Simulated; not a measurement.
Consider C2H4AlF3O.

The calculation's input:

```
crystal:
  periodic: [false, false, false]
  atoms:
    - {symbol: C, position_ang: [-0.117197, 0.467847, -0.692380]}
    - {symbol: C, position_ang: [-1.013613, 1.241795, 0.183547]}
    - {symbol: Al, position_ang: [1.184361, 2.789827, 1.006013]}
    - {symbol: F, position_ang: [1.903839, 1.350073, 1.465572]}
    - {symbol: F, position_ang: [1.145185, 4.038171, 2.093498]}
    - {symbol: F, position_ang: [1.418705, 3.144256, -0.612938]}
    - {symbol: O, position_ang: [-0.639273, 2.169507, 0.895871]}
    - {symbol: H, position_ang: [0.387445, 1.179170, -1.371279]}
    - {symbol: H, position_ang: [-0.640321, -0.318188, -1.247170]}
    - {symbol: H, position_ang: [0.692629, 0.053690, -0.064480]}
    - {symbol: H, position_ang: [-2.093772, 0.995795, 0.223121]}
basis:
  gaussian: {orbitals: def2-SVPD}
hamiltonian: {xc: pbe0}
output: {forces: true, orbitals: {seedname: orbitals}}
```

Launched as:

```sh
dft run input.yaml --threads 2 --pin off --max-ram 5220MiB --events-out events.jsonl --progress --plain --runs-dir runs
```

Geometry: PBE0-D4/def2-SVP.

Theory: isolated molecule in a Gaussian basis; Kohn-Sham density functional theory, functional PBE0.

What can the converged electron density and electron localisation function tell about the bonding?

Answer. C–O (1.23 Å): ρ is about 3.2 e/Å³ halfway; the ELF peaks at about 0.85 between the atoms (a multiple bond).
C–C (1.47 Å): ρ at the midpoint is about 1.9 e/Å³; the ELF peaks at about 0.95 between the atoms; a covalent bond.
Al–F (1.66 Å): ρ is about 0.82 e/Å³ halfway; the ELF peaks at about 0.85 in the valence shell of F, 0.5 Å from its nucleus, and is about 0.25 at the midpoint.
Al–O (1.93 Å): ρ at the midpoint is about 0.5 e/Å³; the ELF peaks at about 0.95 in the valence shell of O, 0.6 Å from its nucleus, and is about 0.50 at the midpoint.

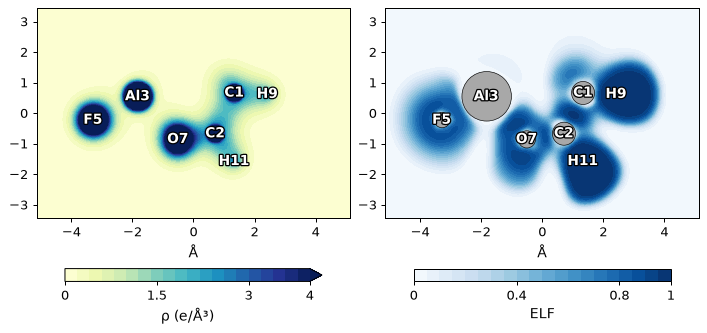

Computed electron density and electron localisation function on the plane of atoms C2, O7 and Al3, in this order. Grey discs cover the atomic cores in the ELF map. 

The run behind this (11 atoms in its input) took 8.1 s of wall time on 2 threads of Arm Neoverse V2. The host was shared with other jobs. The program was a development build.
